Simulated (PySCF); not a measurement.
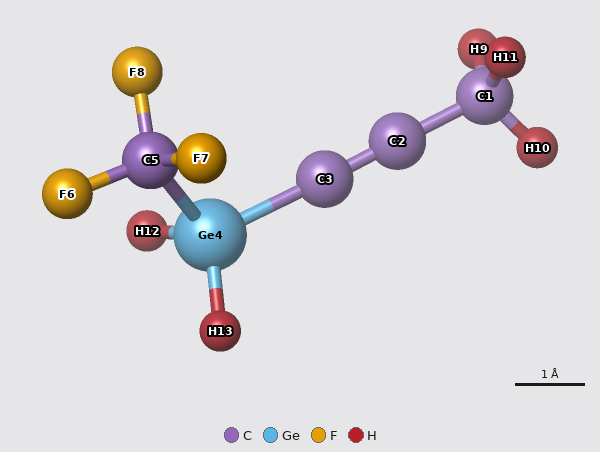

The structure (ball-and-stick view, seen at a tilt; atoms are numbered from 1 in the order of the input). Sticks mark near contacts.

## C₄H₅F₃Ge: NMR shielding calculation

The run: NMR shielding calculation of C₄H₅F₃Ge, SMILES CC#[C][GeH2][C](F)(F)F. Method and program: GIAO wB97X/pcSseg-1 NMR shielding, non-relativistic, IEF-PCM cyclohexane (PySCF 2.14.0).

The geometry comes from this level: GFN2-xTB. It belongs to a series of runs on one base structure; here: solvent cyclohexane; wB97X/pcSseg-1; grid level 1; damp 0.1. Figures and captions count atoms from 1; the log counts them from 0 in places.

**Input**
```
{"job": {"kind": "nmr", "xc": "wB97X", "basis": "pcSseg-1", "solvent": "cyclohexane", "pop": true, "scf": {"damp": 0.1}, "grid": 1}, "charge": 0, "multiplicity": 1}
C      2.532849     1.224602     1.168342
C      1.514013     0.428348     0.531264
C      0.664589    -0.244497    -0.001050
Ge    -0.700108    -1.249201    -0.817214
C     -2.421362    -0.317091    -0.384881
F     -3.487394    -0.945747    -0.915897
F     -2.648143    -0.239559     0.939257
F     -2.454186     0.944668    -0.851558
H      2.966202     1.916968     0.447650
H      3.317904     0.578510     1.559265
H      2.095994     1.791400     1.989559
H     -0.579374    -1.257406    -2.308073
H     -0.805374    -2.630510    -0.252984
```

The first line tells a small driver script what to run in PySCF; the rest is the geometry in Å.

Hardware: 1 CPU thread, shared host.

Launch command:
```bash
OMP_NUM_THREADS=1 python <driver script> task.json out
```

**The program's output**
```
damping 0.10 in the first 6 cycles
final grid: 56400 points
cycle   1  E = -2531.3827006148  dE =  5.731e-01  |g| = 1.271e+00  |ddm| = 3.818e+00
cycle   2  E = -2531.4646099310  dE = -8.191e-02  |g| = 1.046e+00  |ddm| = 1.362e+00
cycle   3  E = -2531.5067907145  dE = -4.218e-02  |g| = 8.880e-01  |ddm| = 1.011e+00
cycle   4  E = -2531.5311622022  dE = -2.437e-02  |g| = 7.627e-01  |ddm| = 8.106e-01
cycle   5  E = -2531.5503375104  dE = -1.918e-02  |g| = 6.516e-01  |ddm| = 6.870e-01
cycle   6  E = -2531.5421554961  dE =  8.182e-03  |g| = 6.953e-01  |ddm| = 6.427e-01
cycle   7  E = -2531.5359599455  dE =  6.196e-03  |g| = 7.362e-01  |ddm| = 6.756e-01
cycle   8  E = -2531.6001154750  dE = -6.416e-02  |g| = 1.014e-02  |ddm| = 3.359e-01
cycle   9  E = -2531.6001285230  dE = -1.305e-05  |g| = 6.359e-03  |ddm| = 1.036e-02
cycle  10  E = -2531.6001374545  dE = -8.931e-06  |g| = 1.433e-03  |ddm| = 4.588e-03
cycle  11  E = -2531.6001379162  dE = -4.618e-07  |g| = 2.496e-04  |ddm| = 1.210e-03
cycle  12  E = -2531.6001379386  dE = -2.235e-08  |g| = 6.235e-05  |ddm| = 5.575e-04
cycle  13  E = -2531.6001379399  dE = -1.269e-09  |g| = 3.610e-05  |ddm| = 1.489e-04
cycle  14  E = -2531.6001379401  dE = -2.274e-10  |g| = 7.183e-06  |ddm| = 5.065e-05
converged SCF energy = -2531.6001379401

GIAO shielding tensors (ppm)
atom      isotropic    diamagn.    paramagn.     s11        s22        s33       span
  0 C      184.820     250.601     -65.781    176.872    177.011    200.577     23.705
  1 C       69.510     272.856    -203.346    -32.768    -31.739    273.037    305.804
  2 C      115.556     270.074    -154.518     32.840     37.946    275.881    243.040
  3 Ge    1543.732    2754.215   -1210.484   1520.645   1524.318   1586.231     65.586
  4 C       50.875     250.283    -199.408     46.196     47.095     59.333     13.137
  5 F      248.481     471.296    -222.815    147.655    260.458    337.331    189.676
  6 F      247.237     476.765    -229.528    149.112    256.878    335.721    186.609
  7 F      247.179     477.062    -229.883    148.997    256.841    335.699    186.702
  8 H       29.742      27.842       1.900     24.588     27.922     36.715     12.127
  9 H       29.750      26.597       3.153     24.580     27.841     36.828     12.248
 10 H       29.697      29.125       0.572     24.449     28.208     36.435     11.986
 11 H       27.399      28.066      -0.668     20.777     22.421     38.997     18.220
 12 H       27.400      27.967      -0.567     20.773     22.417     39.009     18.236
```

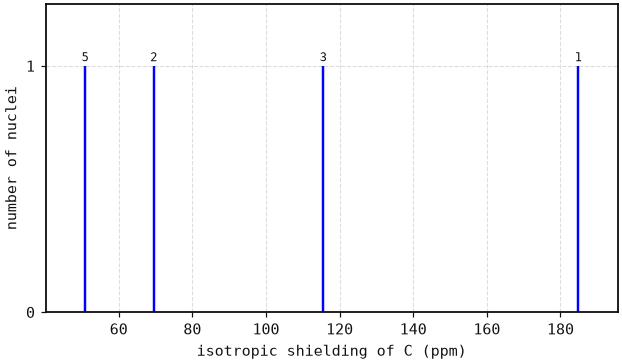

Isotropic shieldings of the carbon nuclei in this fixed geometry, labelled by atom number; shielding grows to the right, so chemical shift grows to the left. The least shielded is C5 (50.9 ppm), the most shielded C1 (184.8 ppm).

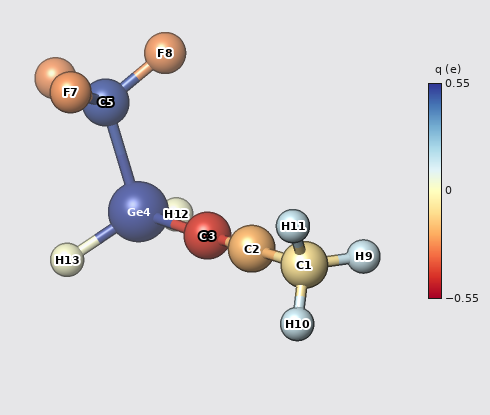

Mulliken charges, as the colour of each atom (ball-and-stick view, seen at a tilt; atoms are numbered from 1 in the order of the input). By element: C −0.42 to +0.50, Ge +0.52, F −0.27 to −0.26 and H +0.02 to +0.15 e.

**Summary**

```csv
quantity,value
outcome,converged
total energy,−2531.600138 hartree
HOMO,−10.35 eV
LUMO,2.02 eV
dipole moment,3.46 D
"isotropic shielding, C",50.9 to 184.8 ppm
"isotropic shielding, Ge",1543.7 ppm
"isotropic shielding, F",247.2 to 248.5 ppm
"isotropic shielding, H",27.4 to 29.7 ppm
wall time,30 s
peak memory,1 GiB
```

**Notes**

Settings chosen away from the usual ones: solvent cyclohexane; wB97X/pcSseg-1; grid level 1; damp 0.1. Spin–orbit coupling is left out, which matters for the heavy atoms.

Hardware: one thread of Intel Xeon Platinum 8488C. The machine was shared with other jobs.
